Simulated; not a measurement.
# 2H-MoS₂ 4 layers, 2H (AA') from above and from the side

2H-MoS₂ 4 layers, 2H (AA'); a = 3.151 Å in the plane. Cell and atoms were relaxed with PBE with D3(BJ) dispersion.

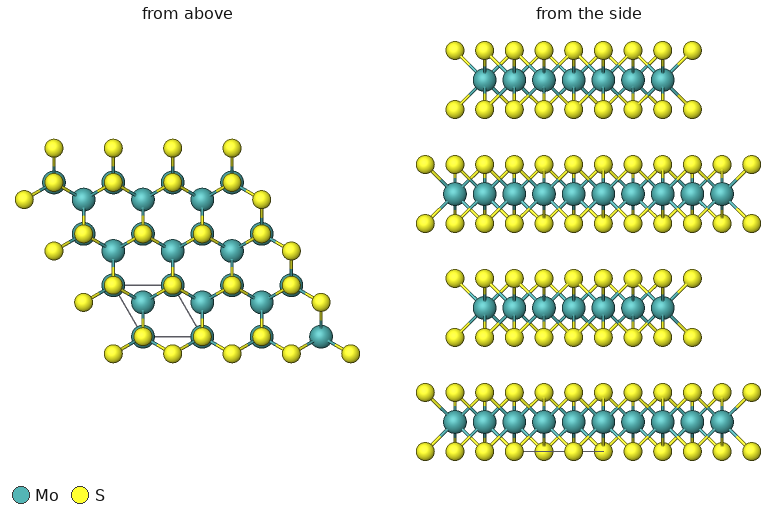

Four layers lie on one another. The gap between them, from the highest nuclei of one to the lowest of the next, measures 2.92 Å, and no bonds cross it. The closest atoms on its two sides are 3.44 Å apart. Each Mo has six S neighbours, 2.40 Å away, at the corners of a trigonal prism. Seen from above, the lower neighbours of Mo hide right under the upper ones, as in any trigonal prism that stands upright.

Measured cost: 5.4 min on 4 threads of Intel Xeon at 2.50GHz (Skylake/Cascade Lake), shared host (cell relaxation, PBE-D3(BJ), MoS2, 12 atoms, k-mesh 12×12×1, cutoff 420 eV).
